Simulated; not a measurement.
The calculation's input:

```
crystal:
  periodic: [false, false, false]
  atoms:
    - {symbol: Ru, position_ang: [-0.200611, 0.237258, -0.726763]}
    - {symbol: C, position_ang: [0.645945, 0.758824, 1.431194]}
    - {symbol: C, position_ang: [1.815659, 1.654151, 1.663784]}
    - {symbol: C, position_ang: [-0.738184, 1.165454, 1.343245]}
    - {symbol: C, position_ang: [-1.546523, 0.011181, 1.221666]}
    - {symbol: C, position_ang: [-0.673731, -1.105426, 1.101129]}
    - {symbol: C, position_ang: [0.670737, -0.644427, 1.293114]}
    - {symbol: H, position_ang: [2.731486, 1.232624, 1.225904]}
    - {symbol: H, position_ang: [1.990689, 1.789717, 2.743927]}
    - {symbol: H, position_ang: [1.653463, 2.650470, 1.228537]}
    - {symbol: H, position_ang: [-1.098916, 2.189911, 1.436489]}
    - {symbol: H, position_ang: [-2.631767, -0.012306, 1.138727]}
    - {symbol: H, position_ang: [-0.980099, -2.147780, 1.014966]}
    - {symbol: H, position_ang: [1.563058, -1.268747, 1.278731]}
    - {symbol: C, position_ang: [1.480415, 0.093327, -1.766208]}
    - {symbol: O, position_ang: [2.061442, 0.279186, -2.751141]}
    - {symbol: C, position_ang: [-1.508085, 0.793978, -1.924566]}
    - {symbol: O, position_ang: [-2.304699, 1.128965, -2.684172]}
    - {symbol: Si, position_ang: [-0.656628, -1.835757, -1.880651]}
    - {symbol: H, position_ang: [-2.051544, -2.323454, -1.619575]}
    - {symbol: H, position_ang: [0.275511, -2.909471, -1.403069]}
    - {symbol: H, position_ang: [-0.497620, -1.737675, -3.365268]}
basis:
  gaussian: {orbitals: def2-TZVP, initial_orbitals: start.molden}
magnetization: {spin_polarized: true, initial_magnetization: 2}
hamiltonian: {xc: pbe0, dispersion: d4}
scf: {omitted_lower_state_checks: [starts]}
output: {orbitals: {seedname: orbitals}}
```

Run with:

```sh
dft run in.yaml --threads 4 --pin off --events-out ev --progress --plain --max-ram 6963MiB
```

Geometry: PBE0-D4/def2-SVP; core potentials replace the inner electrons of Ru.

Computed with an electronic-structure code, UKS PBE0-D4/def2-TZVP.

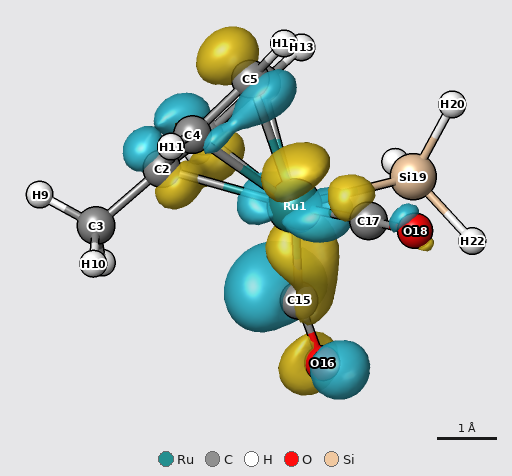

C$_{8}$H$_{10}$O$_{2}$RuSi (Ru(C5H4Me)(CO)2(SiH3)) (triplet). The HOMO (α) at ±0.15 Å⁻³ᐟ² (yellow and cyan are the two phases), seen at an oblique angle.

What is the character of this orbital?

It lies mainly on Ru1 (about 30 %), C15 (about 25 %), O16 (about 10 %), C5 (about 10 %) and C7 (about 5 %). Its energy is −4.42 eV.

Cost: the PBE0-D4/def2-TZVP single point behind this (22 atoms in its input) took 44 s on 4 threads of Arm Neoverse V2. The host was shared, and the program was a development build.
